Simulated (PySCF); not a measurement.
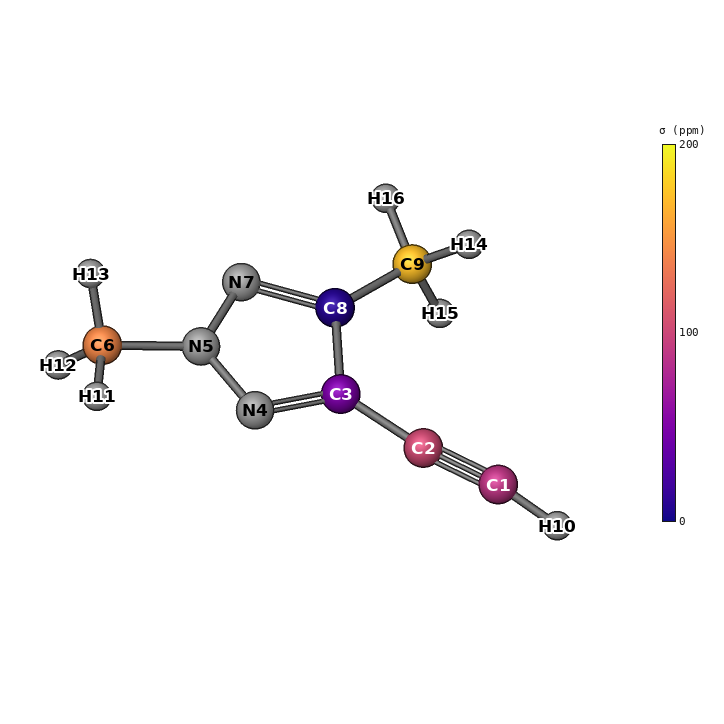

Atoms are coloured by their isotropic NMR shieldings (C only, the others grey). Geometry: a frame of a GFN2-xTB molecular-dynamics simulation, not a minimum. Level of theory: GIAO PBE0/pcSseg-1 NMR shielding, non-relativistic, gas phase (PySCF 2.14.0).

Question: Which C atom is the most shielded (lowest chemical shift)?

Answer: C9 (173.2 ppm).

Question: Which C atom is the least shielded (highest chemical shift)?

Answer: C8 (8.5 ppm).

Question: How wide is the range of C shifts?

Answer: 164.7 ppm.

Give the isotropic NMR shieldings of the C atoms atom by atom.

```
atom  σ (ppm)
  C1     89.2
  C2    103.8
  C3     49.6
  C6    142.9
  C8      8.5
  C9    173.2
```

The PBE0/pcSseg-1 NMR shielding run behind this (16 atoms in its input) took 20 s (wall time) on one thread of Arm Neoverse V2, with a peak memory of 0.86 GiB. The host was shared with other jobs.
